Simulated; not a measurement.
# CH₅FGeOSi: geometry optimisation

The task: find the minimum of CH₅FGeOSi nearest to the start.

The runs use an electronic-structure code; RKS r2SCAN-D4/def2-SVP.

## Step 1: Where the work starts

SMILES `FC1[O][GeH2][SiH2]1`, 10 atoms, charge 0, spin multiplicity 1.

Atoms are counted from 1 here; the program's logs count them from 0.

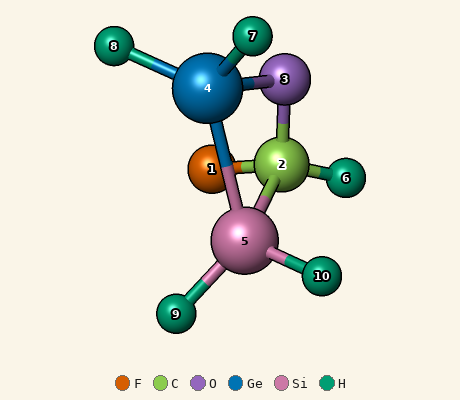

Start geometry, drawn with fluorine orange, carbon green, oxygen purple, germanium blue, silicon pink, hydrogen teal; atoms are numbered from 1 in the order of the file.

As a file:

```xyz
10
CH5FGeOSi
F    -1.9169   -0.4980    0.7898
C    -0.6551    0.0651    1.0644
O     0.3336   -0.9149    1.0611
Ge    0.9233   -0.9706   -0.7207
Si   -0.1708    1.1465   -0.4947
H    -0.7231    0.5261    2.0768
H     2.4670   -1.1381   -0.6902
H     0.2836   -2.1671   -1.4795
H    -1.2558    1.6399   -1.4114
H     0.7974    2.2598   -0.1923
```

## Step 2: Relaxation

input.yaml reads:

```yaml
crystal:
  periodic: [false, false, false]
  atoms:
    - { symbol: F, position_ang: [-1.916914, -0.497987, 0.78976] }
    - { symbol: C, position_ang: [-0.655063, 0.065081, 1.064366] }
    - { symbol: O, position_ang: [0.333572, -0.914897, 1.061122] }
    - { symbol: Ge, position_ang: [0.92332, -0.970587, -0.720734] }
    - { symbol: Si, position_ang: [-0.170755, 1.146497, -0.494736] }
    - { symbol: H, position_ang: [-0.723094, 0.526119, 2.076801] }
    - { symbol: H, position_ang: [2.466999, -1.1381, -0.690218] }
    - { symbol: H, position_ang: [0.283573, -2.167068, -1.479531] }
    - { symbol: H, position_ang: [-1.255841, 1.639927, -1.411441] }
    - { symbol: H, position_ang: [0.797403, 2.259815, -0.19229] }
basis:
  gaussian: { orbitals: def2-SVP }
hamiltonian:
  xc: r2scan
  dispersion: d4
output:
  forces: true
relax:
  f_tol: 0.003
  max_steps: 120
```

Command:

```
$ dft run input.yaml --threads 1 --pin off --max-ram 2560MiB --backend cpu --events-out ev --progress --plain --runs-dir out
```

Standard output:

```text
Warning: RAYON_NUM_THREADS=1 ignored (pool sized by the plan → 1); use --threads N
The last accepted step is kept in <dir> (removed where the run ends without a failure and the disk answers)
Engine: dft, aarch64-unknown-linux-gnu
Functional definition: r2SCAN
  parameter k0 = 0.174
  parameter k1 = 0.065
  parameter a1 = 4.9479
  exchange = r2scan_x(k0 = k0, k1 = k1, a1 = a1)
  correlation = r2scan_c
1286 factors; their error is unknown
mean field evaluation 1: about -70255.6680 eV, gradient 4.8e1 eV
mean field evaluation 2: about -70224.5005 eV, gradient 1.3e2 eV
mean field evaluation 4: about -70259.7707 eV, gradient 1.0e1 eV
mean field evaluation 8: about -70259.9579 eV, gradient 1.4e-1 eV
mean field evaluation 16: about -70259.8630 eV, gradient 1.0e-4 eV
mean field -70259.86295722 eV, -2582.0023398322 hartree, gradient 2.5e-5 eV, S^2 0.000000; 0 other end points of the search recorded, 0 dependent functions left out
the calculation of the forces begins
reference -70259.86296743 eV, -2582.0023402076 hartree; 37, 37 occupied and 80, 80 virtual orbitals, 1286 factors
relax step   1: F+E_penalty+E_count = -70259.91792179 eV  Δ(F+E_penalty+E_count) = +0.000e0 eV  max|allowed force component| = 3.803e-1 eV/Å  Δτ_max = 0.0000 Å  (28 SCF iters, accepted)
these checks for a lower state are left out or cut short: starts, cluster_reference, orbital_swaps, neighbouring_geometries, increment
1286 factors; their error is unknown
mean field -70259.87878669 eV, -2582.0029215546 hartree, gradient 2.5e-5 eV, S^2 0.000000; 0 other end points of the search recorded, 0 dependent functions left out
the calculation of the forces begins
reference -70259.87879688 eV, -2582.0029219291 hartree; 37, 37 occupied and 80, 80 virtual orbitals, 1286 factors
relax step   2: F+E_penalty+E_count = -70259.93384690 eV  Δ(F+E_penalty+E_count) = -1.593e-2 eV  max|allowed force component| = 1.958e-1 eV/Å  Δτ_max = 0.0253 Å  (31 SCF iters, accepted)
these checks for a lower state are left out or cut short: starts, cluster_reference, orbital_swaps, neighbouring_geometries, increment
1286 factors; their error is unknown
mean field evaluation 32: about -70259.8807 eV, gradient 2.4e-5 eV
mean field -70259.88073496 eV, -2582.0029931523 hartree, gradient 2.4e-5 eV, S^2 0.000000; 0 other end points of the search recorded, 0 dependent functions left out
the calculation of the forces begins
reference -70259.88074515 eV, -2582.0029935266 hartree; 37, 37 occupied and 80, 80 virtual orbitals, 1286 factors
relax step   3: F+E_penalty+E_count = -70259.93583726 eV  Δ(F+E_penalty+E_count) = -1.990e-3 eV  max|allowed force component| = 3.283e-2 eV/Å  Δτ_max = 0.0123 Å  (31 SCF iters, accepted)
these checks for a lower state are left out or cut short: starts, cluster_reference, orbital_swaps, neighbouring_geometries, increment
1286 factors; their error is unknown
mean field -70259.88085238 eV, -2582.0029974673 hartree, gradient 1.3e-5 eV, S^2 0.000000; 0 other end points of the search recorded, 0 dependent functions left out
the calculation of the forces begins
reference -70259.88086257 eV, -2582.0029978416 hartree; 37, 37 occupied and 80, 80 virtual orbitals, 1286 factors
relax step   4: F+E_penalty+E_count = -70259.93595456 eV  Δ(F+E_penalty+E_count) = -1.173e-4 eV  max|allowed force component| = 1.966e-2 eV/Å  Δτ_max = 0.0049 Å  (24 SCF iters, accepted)
these checks for a lower state are left out or cut short: starts, cluster_reference, orbital_swaps, neighbouring_geometries, increment
1286 factors; their error is unknown
mean field -70259.88089867 eV, -2582.0029991683 hartree, gradient 1.7e-5 eV, S^2 0.000000; 0 other end points of the search recorded, 0 dependent functions left out
the calculation of the forces begins
reference -70259.88090885 eV, -2582.0029995427 hartree; 37, 37 occupied and 80, 80 virtual orbitals, 1286 factors
relax step   5: F+E_penalty+E_count = -70259.93600351 eV  Δ(F+E_penalty+E_count) = -4.895e-5 eV  max|allowed force component| = 8.917e-3 eV/Å  Δτ_max = 0.0039 Å  (24 SCF iters, accepted)
these checks for a lower state are left out or cut short: starts, cluster_reference, orbital_swaps, neighbouring_geometries, increment
1286 factors; their error is unknown
mean field -70259.88093337 eV, -2582.0030004435 hartree, gradient 2.4e-5 eV, S^2 0.000000; 0 other end points of the search recorded, 0 dependent functions left out
the calculation of the forces begins
reference -70259.88094355 eV, -2582.0030008179 hartree; 37, 37 occupied and 80, 80 virtual orbitals, 1286 factors
relax step   6: F+E_penalty+E_count = -70259.93604338 eV  Δ(F+E_penalty+E_count) = -3.987e-5 eV  max|allowed force component| = 1.053e-2 eV/Å  Δτ_max = 0.0070 Å  (31 SCF iters, accepted)
these checks for a lower state are left out or cut short: starts, cluster_reference, orbital_swaps, neighbouring_geometries, increment
1286 factors; their error is unknown
mean field -70259.88092192 eV, -2582.0030000229 hartree, gradient 1.5e-5 eV, S^2 0.000000; 0 other end points of the search recorded, 0 dependent functions left out
the calculation of the forces begins
reference -70259.88093211 eV, -2582.0030003972 hartree; 37, 37 occupied and 80, 80 virtual orbitals, 1286 factors
relax step   7: F+E_penalty+E_count = -70259.93603383 eV  Δ(F+E_penalty+E_count) = +9.550e-6 eV  max|allowed force component| = 6.348e-3 eV/Å  Δτ_max = 0.0034 Å  (23 SCF iters, rejected (line search))
these checks for a lower state are left out or cut short: starts, cluster_reference, orbital_swaps, neighbouring_geometries, increment
1286 factors; their error is unknown
mean field -70259.88093607 eV, -2582.0030005429 hartree, gradient 1.0e-5 eV, S^2 0.000000; 0 other end points of the search recorded, 0 dependent functions left out
the calculation of the forces begins
reference -70259.88094626 eV, -2582.0030009173 hartree; 37, 37 occupied and 80, 80 virtual orbitals, 1286 factors
relax step   8: F+E_penalty+E_count = -70259.93604790 eV  Δ(F+E_penalty+E_count) = -4.515e-6 eV  max|allowed force component| = 6.710e-3 eV/Å  Δτ_max = 0.0017 Å  (24 SCF iters, accepted)
these checks for a lower state are left out or cut short: starts, cluster_reference, orbital_swaps, neighbouring_geometries, increment
1286 factors; their error is unknown
mean field evaluation 64: about -70259.9694 eV, gradient 1.7e-1 eV
mean field -70259.88093762 eV, -2582.0030005996 hartree, gradient 6.8e-5 eV, S^2 0.000000; 0 other end points of the search recorded, 0 dependent functions left out
the calculation of the forces begins
reference -70259.88094780 eV, -2582.0030009740 hartree; 37, 37 occupied and 80, 80 virtual orbitals, 1286 factors
relax step   9: F+E_penalty+E_count = -70259.93604979 eV  Δ(F+E_penalty+E_count) = -1.899e-6 eV  max|allowed force component| = 9.486e-4 eV/Å  Δτ_max = 0.0006 Å  (20 SCF iters, accepted)
1286 factors; their error is unknown
mean field -70259.88093762 eV, -2582.0030005996 hartree, gradient 6.8e-5 eV, S^2 0.000000; 1 other end points of the search recorded, 0 dependent functions left out
the calculation of the forces begins
reference -70259.88094780 eV, -2582.0030009740 hartree; 37, 37 occupied and 80, 80 virtual orbitals, 1286 factors
Total energy: -70259.93605998 eV, -2582.0050263092 hartree
Atom 0 at    -1.889298    -0.521878     0.766969 Å, force    -0.000588    -0.000325    -0.000300 eV/Å
Atom 1 at    -0.650300     0.070820     1.052973 Å, force     0.000357    -0.000143     0.000949 eV/Å
Atom 2 at     0.349261    -0.892229     1.054474 Å, force     0.000077    -0.000146     0.000338 eV/Å
Atom 3 at     0.916284    -0.965100    -0.710126 Å, force    -0.000114    -0.000145    -0.000346 eV/Å
Atom 4 at    -0.165961     1.141925    -0.499002 Å, force     0.000489     0.000468    -0.000755 eV/Å
Atom 5 at    -0.739109     0.517741     2.059926 Å, force     0.000092     0.000088    -0.000165 eV/Å
Atom 6 at     2.443764    -1.130796    -0.700132 Å, force    -0.000065     0.000002     0.000101 eV/Å
Atom 7 at     0.265610    -2.150581    -1.441535 Å, force     0.000061    -0.000071     0.000036 eV/Å
Atom 8 at    -1.248446     1.642120    -1.396028 Å, force    -0.000108     0.000142     0.000092 eV/Å
Atom 9 at     0.801395     2.236778    -0.184421 Å, force    -0.000200     0.000128     0.000050 eV/Å
Dipole moment:     0.254179     0.305441    -0.330227 e Å
```

Wall time 91 s (1 thread of Arm Neoverse V1, shared host); peak memory 0.2 GiB.

Step by step:

```
step  energy from step 1 (eV)  largest force component (eV/Å)
   1                   0.0000                          0.3803
   2                  -0.0159                          0.1958
   3                  -0.0179                          0.0328
   4                  -0.0180                          0.0197
   5                  -0.0181                          0.0089
   6                  -0.0181                          0.0105
   7                  -0.0181                          0.0063
   8                  -0.0181                          0.0067
   9                  -0.0181                          0.0009
```

Bond lengths before and after, largest changes first:

```
   bond  before (Å)  after (Å)  change (Å)
 O3–Ge4       1.878      1.855      -0.023
 Ge4–H8       1.555      1.537      -0.017
 Ge4–H7       1.553      1.536      -0.017
Ge4–Si5       2.394      2.378      -0.016
Si5–H10       1.506      1.494      -0.012
 Si5–H9       1.504      1.492      -0.012
 C2–Si5       1.958      1.947      -0.011
  C2–H6       1.115      1.105      -0.009
```

## Step 3: What came out

| quantity | value |
| --- | --- |
| energy gained | 0.0181 eV |
| root mean square move | 0.027 Å |
| dipole moment | 2.48 D |

What this shows: Bond lengths: F1–C2 1.403 Å, C2–O3 1.388 Å, C2–Si5 1.947 Å, C2–H6 1.105 Å, O3–Ge4 1.855 Å, Ge4–Si5 2.378 Å, Ge4–H7 1.536 Å, Ge4–H8 1.537 Å, Si5–H9 1.492 Å, Si5–H10 1.494 Å. Angles: F1–C2–O3 110.1°, F1–C2–Si5 106.8°, F1–C2–H6 106.6°, O3–C2–Si5 101.7°, O3–C2–H6 109.7°, Si5–C2–H6 121.6°, C2–O3–Ge4 104.3°, O3–Ge4–Si5 75.0°, O3–Ge4–H7 107.6°, O3–Ge4–H8 110.7°, Si5–Ge4–H7 123.2°, Si5–Ge4–H8 122.2°, H7–Ge4–H8 109.9°, C2–Si5–Ge4 72.3°, C2–Si5–H9 118.9°, C2–Si5–H10 113.3°, Ge4–Si5–H9 125.0°, Ge4–Si5–H10 111.9° and more. No frequencies were computed here.
